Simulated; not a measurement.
**Molecular dynamics, with input and output: SnH3Cl2F (part 1 of 3)**

The run: molecular dynamics of SnH3Cl2F. Method and program: RKS r2SCAN-D4/def2-SVP.

It belongs to a series of runs on one base structure; here: dynamics from the highest image of the converged band. Figures and captions count atoms from 1; the log counts them from 0 in places.

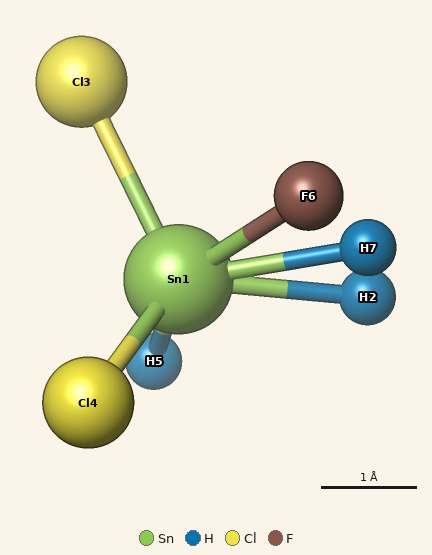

*The starting structure (ball-and-stick view, seen at a tilt; atoms are numbered from 1 in the order of the input). Sticks mark near contacts.*

Bond lengths as drawn: Cl–Sn 2.34 Å, F–Sn 2.15 Å and H–Sn 1.71 to 2.09 Å.

Input file:
```yaml
crystal:
  periodic: [false, false, false]
  atoms:
    - { symbol: Sn, position_ang: [0.179618, 0.219965, -0.091131] }
    - { symbol: H, position_ang: [-0.057705, -0.067345, 1.895399] }
    - { symbol: Cl, position_ang: [2.298814, -0.046806, -1.041915] }
    - { symbol: Cl, position_ang: [-1.139873, 1.857883, -1.109528] }
    - { symbol: H, position_ang: [-0.630254, -1.265232, -0.354387] }
    - { symbol: F, position_ang: [0.970224, 1.678678, 1.281258] }
    - { symbol: H, position_ang: [0.434174, 0.789154, 1.903405] }
basis:
  gaussian: { orbitals: def2-SVP }
hamiltonian:
  xc: r2scan
  dispersion: d4
md:
  timestep: 0.5
  n_steps: 200
  ensemble: nve
  temperature: 300.0
  initial_velocities: maxwell_boltzmann
  seed: 3802
```

Hardware: 2 threads of Intel Xeon (Granite Rapids), 32 GiB of memory available, shared host.

Command:
```bash
dft run input.yaml --threads 2 --pin off --max-ram 3072MiB --backend cpu --events-out ev --progress --plain --runs-dir out
```

Output:
```
Engine: dft, x86_64-unknown-linux-gnu
Functional definition: r2SCAN
  parameter k0 = 0.174
  parameter k1 = 0.065
  parameter a1 = 4.9479
  exchange = r2scan_x(k0 = k0, k1 = k1, a1 = a1)
  correlation = r2scan_c
1003 factors; their error is unknown
mean field evaluation 1: about -33630.5318 eV, gradient 3.4e1 eV
mean field evaluation 2: about -33620.3883 eV, gradient 8.4e1 eV
mean field evaluation 4: about -33632.6286 eV, gradient 4.2e0 eV
mean field evaluation 8: about -33632.6784 eV, gradient 3.2e-2 eV
mean field evaluation 16: about -33632.6379 eV, gradient 2.8e-5 eV
mean field -33632.63791471 eV, -1235.9766463450 hartree, gradient 2.7e-5 eV, S^2 0.000000; 0 other end points of the search recorded, 0 dependent functions left out
the calculation of the forces begins
reference -33632.63792468 eV, -1235.9766467111 hartree; 34, 34 occupied and 57, 57 virtual orbitals, 1003 factors
md step     0: t =     0.00 fs  T =   300.0 K  F+E_penalty+E_count = -33632.67978367 eV  E_kin = 0.193890 eV  conserved = -33632.48589367 eV  (28 SCF iters)
these checks for a lower state are left out or cut short: starts, cluster_reference, orbital_swaps, neighbouring_geometries, increment
1003 factors; their error is unknown
mean field -33632.63471494 eV, -1235.9765287556 hartree, gradient 5.5e-6 eV, S^2 0.000000; 0 other end points of the search recorded, 0 dependent functions left out
the calculation of the forces begins
reference -33632.63472490 eV, -1235.9765291216 hartree; 34, 34 occupied and 57, 57 virtual orbitals, 1003 factors
md step     1: t =     0.50 fs  T =   295.3 K  F+E_penalty+E_count = -33632.67667415 eV  E_kin = 0.190842 eV  conserved = -33632.48583201 eV  (33 SCF iters)
[... from here on the SCF iterations and repeated set-up lines of each step are left out, up to the last step ...]
md step     2: t =     1.00 fs  T =   281.7 K  F+E_penalty+E_count = -33632.66778243 eV  E_kin = 0.182044 eV  conserved = -33632.48573817 eV  (33 SCF iters)
md step     3: t =     1.50 fs  T =   261.2 K  F+E_penalty+E_count = -33632.65446511 eV  E_kin = 0.168836 eV  conserved = -33632.48562897 eV  (33 SCF iters)
md step     4: t =     2.00 fs  T =   236.5 K  F+E_penalty+E_count = -33632.63836067 eV  E_kin = 0.152843 eV  conserved = -33632.48551735 eV  (33 SCF iters)
md step     5: t =     2.50 fs  T =   210.1 K  F+E_penalty+E_count = -33632.62118198 eV  E_kin = 0.135770 eV  conserved = -33632.48541212 eV  (33 SCF iters)
md step     6: t =     3.00 fs  T =   184.5 K  F+E_penalty+E_count = -33632.60456819 eV  E_kin = 0.119249 eV  conserved = -33632.48531898 eV  (33 SCF iters)
md step     7: t =     3.50 fs  T =   162.1 K  F+E_penalty+E_count = -33632.58998581 eV  E_kin = 0.104744 eV  conserved = -33632.48524132 eV  (33 SCF iters)
md step     8: t =     4.00 fs  T =   144.6 K  F+E_penalty+E_count = -33632.57866619 eV  E_kin = 0.093485 eV  conserved = -33632.48518120 eV  (33 SCF iters)
md step     9: t =     4.50 fs  T =   133.7 K  F+E_penalty+E_count = -33632.57156615 eV  E_kin = 0.086426 eV  conserved = -33632.48514031 eV  (33 SCF iters)
md step    10: t =     5.00 fs  T =   130.3 K  F+E_penalty+E_count = -33632.56933911 eV  E_kin = 0.084219 eV  conserved = -33632.48511987 eV  (33 SCF iters)
md step    11: t =     5.50 fs  T =   134.9 K  F+E_penalty+E_count = -33632.57230889 eV  E_kin = 0.087186 eV  conserved = -33632.48512272 eV  (33 SCF iters)
md step    12: t =     6.00 fs  T =   147.4 K  F+E_penalty+E_count = -33632.58043020 eV  E_kin = 0.095277 eV  conserved = -33632.48515356 eV  (33 SCF iters)
md step    13: t =     6.50 fs  T =   167.1 K  F+E_penalty+E_count = -33632.59322527 eV  E_kin = 0.108005 eV  conserved = -33632.48522012 eV  (33 SCF iters)
md step    14: t =     7.00 fs  T =   192.4 K  F+E_penalty+E_count = -33632.60968343 eV  E_kin = 0.124350 eV  conserved = -33632.48533345 eV  (32 SCF iters)
md step    15: t =     7.50 fs  T =   220.7 K  F+E_penalty+E_count = -33632.62812594 eV  E_kin = 0.142621 eV  conserved = -33632.48550449 eV  (31 SCF iters)
md step    16: t =     8.00 fs  T =   248.1 K  F+E_penalty+E_count = -33632.64608408 eV  E_kin = 0.160345 eV  conserved = -33632.48573931 eV  (31 SCF iters)
md step    17: t =     8.50 fs  T =   269.6 K  F+E_penalty+E_count = -33632.66025705 eV  E_kin = 0.174215 eV  conserved = -33632.48604176 eV  (29 SCF iters)
md step    18: t =     9.00 fs  T =   278.9 K  F+E_penalty+E_count = -33632.66660551 eV  E_kin = 0.180228 eV  conserved = -33632.48637789 eV  (31 SCF iters)
md step    19: t =     9.50 fs  T =   270.0 K  F+E_penalty+E_count = -33632.66108848 eV  E_kin = 0.174480 eV  conserved = -33632.48660798 eV  (31 SCF iters)
md step    20: t =    10.00 fs  T =   240.2 K  F+E_penalty+E_count = -33632.64177242 eV  E_kin = 0.155258 eV  conserved = -33632.48651451 eV  (31 SCF iters)
md step    21: t =    10.50 fs  T =   195.0 K  F+E_penalty+E_count = -33632.61195869 eV  E_kin = 0.126043 eV  conserved = -33632.48591601 eV  (31 SCF iters)
md step    22: t =    11.00 fs  T =   150.8 K  F+E_penalty+E_count = -33632.58238652 eV  E_kin = 0.097452 eV  conserved = -33632.48493445 eV  (32 SCF iters)
md step    23: t =    11.50 fs  T =   130.9 K  F+E_penalty+E_count = -33632.56874277 eV  E_kin = 0.084580 eV  conserved = -33632.48416278 eV  (32 SCF iters)
md step    24: t =    12.00 fs  T =   152.4 K  F+E_penalty+E_count = -33632.58274096 eV  E_kin = 0.098488 eV  conserved = -33632.48425322 eV  (32 SCF iters)
md step    25: t =    12.50 fs  T =   213.1 K  F+E_penalty+E_count = -33632.62294705 eV  E_kin = 0.137758 eV  conserved = -33632.48518864 eV  (32 SCF iters)
md step    26: t =    13.00 fs  T =   292.2 K  F+E_penalty+E_count = -33632.67512169 eV  E_kin = 0.188842 eV  conserved = -33632.48627941 eV  (32 SCF iters)
md step    27: t =    13.50 fs  T =   363.9 K  F+E_penalty+E_count = -33632.72207701 eV  E_kin = 0.235176 eV  conserved = -33632.48690129 eV  (32 SCF iters)
md step    28: t =    14.00 fs  T =   411.8 K  F+E_penalty+E_count = -33632.75309827 eV  E_kin = 0.266173 eV  conserved = -33632.48692569 eV  (32 SCF iters)
md step    29: t =    14.50 fs  T =   433.2 K  F+E_penalty+E_count = -33632.76650297 eV  E_kin = 0.279955 eV  conserved = -33632.48654752 eV  (32 SCF iters)
md step    30: t =    15.00 fs  T =   435.0 K  F+E_penalty+E_count = -33632.76714198 eV  E_kin = 0.281137 eV  conserved = -33632.48600479 eV  (32 SCF iters)
md step    31: t =    15.50 fs  T =   429.0 K  F+E_penalty+E_count = -33632.76273986 eV  E_kin = 0.277235 eV  conserved = -33632.48550512 eV  (32 SCF iters)
md step    32: t =    16.00 fs  T =   426.8 K  F+E_penalty+E_count = -33632.76091330 eV  E_kin = 0.275819 eV  conserved = -33632.48509440 eV  (32 SCF iters)
md step    33: t =    16.50 fs  T =   438.7 K  F+E_penalty+E_count = -33632.76827924 eV  E_kin = 0.283540 eV  conserved = -33632.48473926 eV  (31 SCF iters)
md step    34: t =    17.00 fs  T =   473.4 K  F+E_penalty+E_count = -33632.79045613 eV  E_kin = 0.305956 eV  conserved = -33632.48450061 eV  (31 SCF iters)
md step    35: t =    17.50 fs  T =   536.5 K  F+E_penalty+E_count = -33632.83121209 eV  E_kin = 0.346757 eV  conserved = -33632.48445524 eV  (31 SCF iters)
md step    36: t =    18.00 fs  T =   629.1 K  F+E_penalty+E_count = -33632.89127669 eV  E_kin = 0.406575 eV  conserved = -33632.48470174 eV  (29 SCF iters)
md step    37: t =    18.50 fs  T =   745.3 K  F+E_penalty+E_count = -33632.96700745 eV  E_kin = 0.481709 eV  conserved = -33632.48529804 eV  (31 SCF iters)
md step    38: t =    19.00 fs  T =   870.4 K  F+E_penalty+E_count = -33633.04912508 eV  E_kin = 0.562547 eV  conserved = -33632.48657858 eV  (31 SCF iters)
md step    39: t =    19.50 fs  T =   977.0 K  F+E_penalty+E_count = -33633.11974076 eV  E_kin = 0.631437 eV  conserved = -33632.48830397 eV  (31 SCF iters, 3 dispersion substeps)
md step    40: t =    20.00 fs  T =  1030.9 K  F+E_penalty+E_count = -33633.15579102 eV  E_kin = 0.666287 eV  conserved = -33632.48950415 eV  (31 SCF iters, 3 dispersion substeps)
md step    41: t =    20.50 fs  T =  1016.7 K  F+E_penalty+E_count = -33633.14551911 eV  E_kin = 0.657062 eV  conserved = -33632.48845675 eV  (31 SCF iters, 3 dispersion substeps)
md step    42: t =    21.00 fs  T =   970.5 K  F+E_penalty+E_count = -33633.11193379 eV  E_kin = 0.627209 eV  conserved = -33632.48472440 eV  (31 SCF iters, 3 dispersion substeps)
md step    43: t =    21.50 fs  T =   976.8 K  F+E_penalty+E_count = -33633.11329108 eV  E_kin = 0.631275 eV  conserved = -33632.48201639 eV  (31 SCF iters, 3 dispersion substeps)
md step    44: t =    22.00 fs  T =  1089.8 K  F+E_penalty+E_count = -33633.18849021 eV  E_kin = 0.704339 eV  conserved = -33632.48415135 eV  (31 SCF iters, 3 dispersion substeps)
md step    45: t =    22.50 fs  T =  1266.1 K  F+E_penalty+E_count = -33633.30664767 eV  E_kin = 0.818253 eV  conserved = -33632.48839489 eV  (31 SCF iters, 3 dispersion substeps)
md step    46: t =    23.00 fs  T =  1412.9 K  F+E_penalty+E_count = -33633.40343251 eV  E_kin = 0.913173 eV  conserved = -33632.49025977 eV  (31 SCF iters, 3 dispersion substeps)
md step    47: t =    23.50 fs  T =  1478.9 K  F+E_penalty+E_count = -33633.44515563 eV  E_kin = 0.955808 eV  conserved = -33632.48934787 eV  (31 SCF iters, 3 dispersion substeps)
md step    48: t =    24.00 fs  T =  1474.5 K  F+E_penalty+E_count = -33633.44037060 eV  E_kin = 0.952985 eV  conserved = -33632.48738546 eV  (31 SCF iters, 3 dispersion substeps)
md step    49: t =    24.50 fs  T =  1441.1 K  F+E_penalty+E_count = -33633.41704707 eV  E_kin = 0.931366 eV  conserved = -33632.48568123 eV  (32 SCF iters, 3 dispersion substeps)
md step    50: t =    25.00 fs  T =  1417.0 K  F+E_penalty+E_count = -33633.40037912 eV  E_kin = 0.915833 eV  conserved = -33632.48454598 eV  (31 SCF iters, 3 dispersion substeps)
md step    51: t =    25.50 fs  T =  1428.5 K  F+E_penalty+E_count = -33633.40727661 eV  E_kin = 0.923257 eV  conserved = -33632.48401958 eV  (31 SCF iters, 3 dispersion substeps)
md step    52: t =    26.00 fs  T =  1488.6 K  F+E_penalty+E_count = -33633.44629012 eV  E_kin = 0.962085 eV  conserved = -33632.48420470 eV  (31 SCF iters, 3 dispersion substeps)
md step    53: t =    26.50 fs  T =  1592.3 K  F+E_penalty+E_count = -33633.51425528 eV  E_kin = 1.029116 eV  conserved = -33632.48513968 eV  (31 SCF iters, 3 dispersion substeps)
md step    54: t =    27.00 fs  T =  1717.7 K  F+E_penalty+E_count = -33633.59701403 eV  E_kin = 1.110179 eV  conserved = -33632.48683462 eV  (30 SCF iters, 3 dispersion substeps)
md step    55: t =    27.50 fs  T =  1826.5 K  F+E_penalty+E_count = -33633.66965356 eV  E_kin = 1.180448 eV  conserved = -33632.48920562 eV  (29 SCF iters, 3 dispersion substeps)
md step    56: t =    28.00 fs  T =  1867.8 K  F+E_penalty+E_count = -33633.69807379 eV  E_kin = 1.207138 eV  conserved = -33632.49093627 eV  (31 SCF iters, 3 dispersion substeps)
md step    57: t =    28.50 fs  T =  1814.0 K  F+E_penalty+E_count = -33633.66207211 eV  E_kin = 1.172384 eV  conserved = -33632.48968788 eV  (31 SCF iters, 3 dispersion substeps)
md step    58: t =    29.00 fs  T =  1707.6 K  F+E_penalty+E_count = -33633.58841479 eV  E_kin = 1.103602 eV  conserved = -33632.48481240 eV  (31 SCF iters, 3 dispersion substeps)
md step    59: t =    29.50 fs  T =  1656.8 K  F+E_penalty+E_count = -33633.55219270 eV  E_kin = 1.070761 eV  conserved = -33632.48143125 eV  (31 SCF iters, 3 dispersion substeps)
md step    60: t =    30.00 fs  T =  1728.3 K  F+E_penalty+E_count = -33633.60149331 eV  E_kin = 1.117025 eV  conserved = -33632.48446831 eV  (31 SCF iters, 3 dispersion substeps)
md step    61: t =    30.50 fs  T =  1862.2 K  F+E_penalty+E_count = -33633.69307827 eV  E_kin = 1.203563 eV  conserved = -33632.48951521 eV  (31 SCF iters, 3 dispersion substeps)
md step    62: t =    31.00 fs  T =  1947.9 K  F+E_penalty+E_count = -33633.74996098 eV  E_kin = 1.258899 eV  conserved = -33632.49106222 eV  (30 SCF iters, 3 dispersion substeps)
md step    63: t =    31.50 fs  T =  1936.8 K  F+E_penalty+E_count = -33633.74120141 eV  E_kin = 1.251769 eV  conserved = -33632.48943269 eV  (31 SCF iters, 3 dispersion substeps)
md step    64: t =    32.00 fs  T =  1854.2 K  F+E_penalty+E_count = -33633.68538325 eV  E_kin = 1.198391 eV  conserved = -33632.48699212 eV  (31 SCF iters, 3 dispersion substeps)
md step    65: t =    32.50 fs  T =  1752.4 K  F+E_penalty+E_count = -33633.61771391 eV  E_kin = 1.132560 eV  conserved = -33632.48515416 eV  (31 SCF iters, 3 dispersion substeps)
md step    66: t =    33.00 fs  T =  1673.6 K  F+E_penalty+E_count = -33633.56574970 eV  E_kin = 1.081665 eV  conserved = -33632.48408447 eV  (30 SCF iters, 3 dispersion substeps)
md step    67: t =    33.50 fs  T =  1643.1 K  F+E_penalty+E_count = -33633.54578298 eV  E_kin = 1.061962 eV  conserved = -33632.48382096 eV  (30 SCF iters, 3 dispersion substeps)
md step    68: t =    34.00 fs  T =  1667.5 K  F+E_penalty+E_count = -33633.56208844 eV  E_kin = 1.077696 eV  conserved = -33632.48439194 eV  (30 SCF iters, 3 dispersion substeps)
md step    69: t =    34.50 fs  T =  1732.8 K  F+E_penalty+E_count = -33633.60564599 eV  E_kin = 1.119905 eV  conserved = -33632.48574081 eV  (31 SCF iters, 3 dispersion substeps)
md step    70: t =    35.00 fs  T =  1807.5 K  F+E_penalty+E_count = -33633.65611053 eV  E_kin = 1.168181 eV  conserved = -33632.48792911 eV  (30 SCF iters, 3 dispersion substeps)
md step    71: t =    35.50 fs  T =  1842.3 K  F+E_penalty+E_count = -33633.68095364 eV  E_kin = 1.190671 eV  conserved = -33632.49028249 eV  (31 SCF iters, 3 dispersion substeps)
md step    72: t =    36.00 fs  T =  1790.5 K  F+E_penalty+E_count = -33633.64801502 eV  E_kin = 1.157184 eV  conserved = -33632.49083126 eV  (30 SCF iters, 3 dispersion substeps)
md step    73: t =    36.50 fs  T =  1654.7 K  F+E_penalty+E_count = -33633.55686120 eV  E_kin = 1.069458 eV  conserved = -33632.48740289 eV  (29 SCF iters, 3 dispersion substeps)
md step    74: t =    37.00 fs  T =  1520.4 K  F+E_penalty+E_count = -33633.46481985 eV  E_kin = 0.982642 eV  conserved = -33632.48217795 eV  (29 SCF iters, 3 dispersion substeps)
md step    75: t =    37.50 fs  T =  1495.4 K  F+E_penalty+E_count = -33633.44844095 eV  E_kin = 0.966471 eV  conserved = -33632.48197023 eV  (32 SCF iters, 3 dispersion substeps)
md step    76: t =    38.00 fs  T =  1583.8 K  F+E_penalty+E_count = -33633.51067747 eV  E_kin = 1.023606 eV  conserved = -33632.48707160 eV  (31 SCF iters, 3 dispersion substeps)
md step    77: t =    38.50 fs  T =  1681.1 K  F+E_penalty+E_count = -33633.57715513 eV  E_kin = 1.086478 eV  conserved = -33632.49067729 eV  (29 SCF iters, 3 dispersion substeps)
md step    78: t =    39.00 fs  T =  1698.8 K  F+E_penalty+E_count = -33633.58824536 eV  E_kin = 1.097966 eV  conserved = -33632.49027953 eV  (29 SCF iters, 3 dispersion substeps)
md step    79: t =    39.50 fs  T =  1631.0 K  F+E_penalty+E_count = -33633.54207428 eV  E_kin = 1.054139 eV  conserved = -33632.48793508 eV  (30 SCF iters, 3 dispersion substeps)
md step    80: t =    40.00 fs  T =  1523.6 K  F+E_penalty+E_count = -33633.47036749 eV  E_kin = 0.984680 eV  conserved = -33632.48568768 eV  (30 SCF iters, 3 dispersion substeps)
md step    81: t =    40.50 fs  T =  1427.1 K  F+E_penalty+E_count = -33633.40657199 eV  E_kin = 0.922320 eV  conserved = -33632.48425182 eV  (30 SCF iters, 3 dispersion substeps)
md step    82: t =    41.00 fs  T =  1375.2 K  F+E_penalty+E_count = -33633.37240543 eV  E_kin = 0.888785 eV  conserved = -33632.48362080 eV  (32 SCF iters, 3 dispersion substeps)
md step    83: t =    41.50 fs  T =  1383.5 K  F+E_penalty+E_count = -33633.37794707 eV  E_kin = 0.894124 eV  conserved = -33632.48382322 eV  (32 SCF iters, 3 dispersion substeps)
md step    84: t =    42.00 fs  T =  1446.8 K  F+E_penalty+E_count = -33633.41991007 eV  E_kin = 0.935059 eV  conserved = -33632.48485080 eV  (32 SCF iters, 3 dispersion substeps)
md step    85: t =    42.50 fs  T =  1540.7 K  F+E_penalty+E_count = -33633.48246209 eV  E_kin = 0.995767 eV  conserved = -33632.48669531 eV  (30 SCF iters, 3 dispersion substeps)
md step    86: t =    43.00 fs  T =  1622.5 K  F+E_penalty+E_count = -33633.53781022 eV  E_kin = 1.048652 eV  conserved = -33632.48915848 eV  (30 SCF iters, 3 dispersion substeps)
md step    87: t =    43.50 fs  T =  1639.3 K  F+E_penalty+E_count = -33633.55033098 eV  E_kin = 1.059464 eV  conserved = -33632.49086727 eV  (31 SCF iters, 3 dispersion substeps)
md step    88: t =    44.00 fs  T =  1564.1 K  F+E_penalty+E_count = -33633.50029504 eV  E_kin = 1.010888 eV  conserved = -33632.48940732 eV  (31 SCF iters, 3 dispersion substeps)
md step    89: t =    44.50 fs  T =  1444.0 K  F+E_penalty+E_count = -33633.41755241 eV  E_kin = 0.933233 eV  conserved = -33632.48431972 eV  (29 SCF iters, 3 dispersion substeps)
md step    90: t =    45.00 fs  T =  1390.6 K  F+E_penalty+E_count = -33633.37987819 eV  E_kin = 0.898753 eV  conserved = -33632.48112484 eV  (31 SCF iters, 3 dispersion substeps)
md step    91: t =    45.50 fs  T =  1467.1 K  F+E_penalty+E_count = -33633.43270720 eV  E_kin = 0.948212 eV  conserved = -33632.48449473 eV  (30 SCF iters, 3 dispersion substeps)
md step    92: t =    46.00 fs  T =  1606.8 K  F+E_penalty+E_count = -33633.52801515 eV  E_kin = 1.038469 eV  conserved = -33632.48954602 eV  (30 SCF iters, 3 dispersion substeps)
md step    93: t =    46.50 fs  T =  1697.9 K  F+E_penalty+E_count = -33633.58828061 eV  E_kin = 1.097375 eV  conserved = -33632.49090579 eV  (29 SCF iters, 3 dispersion substeps)
md step    94: t =    47.00 fs  T =  1695.6 K  F+E_penalty+E_count = -33633.58505480 eV  E_kin = 1.095894 eV  conserved = -33632.48916089 eV  (29 SCF iters, 3 dispersion substeps)
md step    95: t =    47.50 fs  T =  1627.7 K  F+E_penalty+E_count = -33633.53867323 eV  E_kin = 1.051959 eV  conserved = -33632.48671392 eV  (30 SCF iters, 3 dispersion substeps)
md step    96: t =    48.00 fs  T =  1546.7 K  F+E_penalty+E_count = -33633.48449833 eV  E_kin = 0.999609 eV  conserved = -33632.48488958 eV  (30 SCF iters, 3 dispersion substeps)
md step    97: t =    48.50 fs  T =  1494.9 K  F+E_penalty+E_count = -33633.45006552 eV  E_kin = 0.966176 eV  conserved = -33632.48388910 eV  (31 SCF iters, 3 dispersion substeps)
md step    98: t =    49.00 fs  T =  1496.5 K  F+E_penalty+E_count = -33633.45091825 eV  E_kin = 0.967200 eV  conserved = -33632.48371821 eV  (31 SCF iters, 3 dispersion substeps)
md step    99: t =    49.50 fs  T =  1555.7 K  F+E_penalty+E_count = -33633.48985544 eV  E_kin = 1.005473 eV  conserved = -33632.48438267 eV  (30 SCF iters, 3 dispersion substeps)
md step   100: t =    50.00 fs  T =  1656.3 K  F+E_penalty+E_count = -33633.55630967 eV  E_kin = 1.070437 eV  conserved = -33632.48587283 eV  (30 SCF iters, 3 dispersion substeps)
md step   101: t =    50.50 fs  T =  1762.9 K  F+E_penalty+E_count = -33633.62753722 eV  E_kin = 1.139375 eV  conserved = -33632.48816272 eV  (30 SCF iters, 3 dispersion substeps)
md step   102: t =    51.00 fs  T =  1824.2 K  F+E_penalty+E_count = -33633.66947387 eV  E_kin = 1.179011 eV  conserved = -33632.49046285 eV  (30 SCF iters, 3 dispersion substeps)
md step   103: t =    51.50 fs  T =  1796.0 K  F+E_penalty+E_count = -33633.65142221 eV  E_kin = 1.160744 eV  conserved = -33632.49067777 eV  (29 SCF iters, 3 dispersion substeps)
md step   104: t =    52.00 fs  T =  1688.6 K  F+E_penalty+E_count = -33633.57817340 eV  E_kin = 1.091324 eV  conserved = -33632.48684980 eV  (30 SCF iters, 3 dispersion substeps)
```
